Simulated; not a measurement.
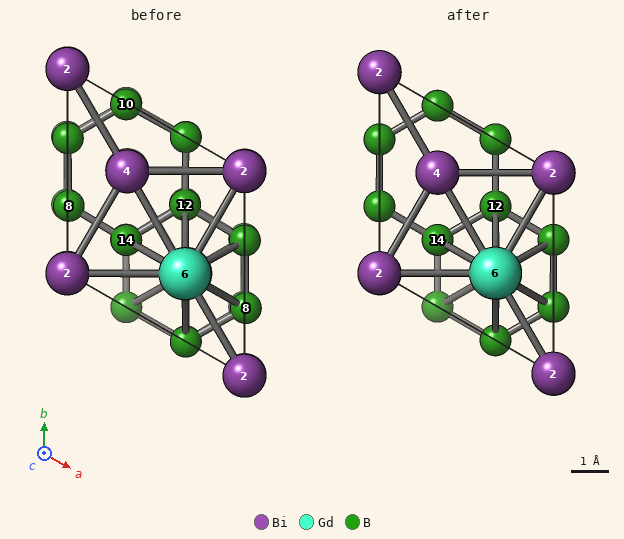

The structure of a crystal of GdBi$_{2}$B$_{6}$ (a generated structure, set up in P1) before (left) and after (right) a relaxation, at one scale.

A ball-and-stick model of the cell of the calculation, seen along the c axis.

Computed with DFT PBE, scalar-relativistic, plane waves, PAW.

Input file:
```yaml
crystal:
  lattice:
    - [4.8625809178, -2.8074124019, 0.0]
    - [-4.8625809179, -2.8074124018, 0.0]
    - [0.0, 0.0, -8.7946355285]
  atoms:
    - { symbol: Bi, position: [0.0007689684, 0.0023256488, 0.4994933536] }
    - { symbol: Bi, position: [-0.0004685475, -0.0014124568, 0.0030155528] }
    - { symbol: Bi, position: [0.337593874, 0.6727523899, 0.4948185432] }
    - { symbol: Bi, position: [0.3379223299, 0.6670702028, 0.0009486919] }
    - { symbol: Gd, position: [0.6683788908, 0.3334470411, 0.5022150236], spin: 7.0 }
    - { symbol: Gd, position: [0.6640552119, 0.3294368746, 0.0009863405], spin: 7.0 }
    - { symbol: B, position: [-0.0020747331, 0.3347278452, 0.2501465548] }
    - { symbol: B, position: [0.0074438439, 0.3333905871, 0.748960501] }
    - { symbol: B, position: [0.3324647927, -4.11804e-05, 0.2487723758] }
    - { symbol: B, position: [0.3308071742, -0.0086077806, 0.7526416189] }
    - { symbol: B, position: [0.6641364494, 0.6720781354, 0.2491561723] }
    - { symbol: B, position: [0.6644515981, 0.6660488749, 0.7492861451] }
    - { symbol: B, position: [0.3305938249, 0.3297008985, 0.2482398563] }
    - { symbol: B, position: [0.332364103, 0.3281377421, 0.7539909106] }
    - { symbol: B, position: [0.6690434383, 0.0016564124, 0.2456965197] }
    - { symbol: B, position: [0.6681447617, -0.0005965376, 0.7513883617] }
    - { symbol: B, position: [0.9978563341, 0.6666364969, 0.2525928705] }
    - { symbol: B, position: [1.0021300727, 0.6612050253, 0.7505252422] }
basis:
  ecutwfc: 420
kpoints:
  mp_grid: { grid: [6, 6, 4] }
hamiltonian:
  xc: pbe
scf:
  occupations: { method: gaussian, width: 0.05 }
  lower_state_search: "off"
output:
  forces: true
  stress: true
  eigenvalues: true
  populations: true
  hubbard: { sites: [{ species: Gd, l: f }] }
  write_density: true
  write_potential: true
  elf: true
  volumetric_format: npy
magnetization:
  spin_polarized: true
relax:
  adjacent_minimum: "off"
  f_tol: 0.03
  max_steps: 45
  cell: { stress_tol: 0.2 }
```

Launched with:
```bash
dft run input.yaml --threads 8 --pin off --max-ram 14336MiB --backend cpu --events-out ev --progress --plain --runs-dir out
```

Summarise the run.

The run was cut off at its time limit before the relaxation converged, so the last structure is only a point on the way. The energy falls by 10.6 meV per atom in 1 accepted move (2 points after the start). Largest force component: 0.42 eV/Å at the start, 0.032 eV/Å at the end. The pressure goes from −2.89 to 0.51 GPa. The line search rejected the trial step at point 1 of the run. The atom that moves furthest relative to the cell is Bi3 (0.049 Å along [−1 −3 2]). Largest moves by element: Bi 0.049 Å, B 0.046 Å, Gd 0.019 Å. The volume changes by −2.0 %, with a 5.615 → 5.518 Å (−1.7 %), b 5.615 → 5.522 Å (−1.7 %), c 8.795 → 8.916 Å (+1.4 %). Some distances before and after: Bi4–Gd6 3.277 → 3.185 Å, Bi3–Gd5 3.259 → 3.186 Å, B12–B18 1.910 → 1.838 Å, Bi1–Bi3 3.260 → 3.189 Å. Among the angles between lasting bonds that change: Gd5–B8–B14 132.6° → 129.7°, Gd5–B8–Gd6 97.9° → 100.7°, Gd6–B14–B8 131.9° → 129.5°.

Timing: the PBE cell relaxation behind this (18 atoms in its input) was stopped at its time limit after 7.2 min of wall time on 8 threads of Arm Neoverse V1, with a peak memory of 2.7 GiB. The host was shared, so the time is rough. The program was a development build.
